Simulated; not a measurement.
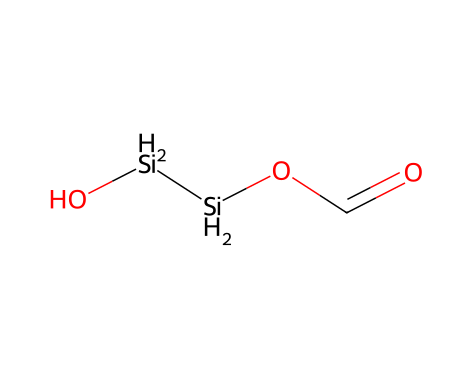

Source: calculation with the program.

2D structure.

Write the SMILES.

Answer. O=CO[SiH2][SiH2]O

Give the formula, hydrogens included.

Answer. CH6O3Si2.

An optimisation with PBE0-D4/def2-TZVP gave a structure of which point group?

Answer. C1. Other conformers may differ.

The PBE0-D4/def2-TZVP relaxation behind this (12 atoms in its input) needed 20 s (wall time) on one NVIDIA H100 GPU, with 2 threads of AMD EPYC 7R13. The host and GPU were shared, and the program was a development build.
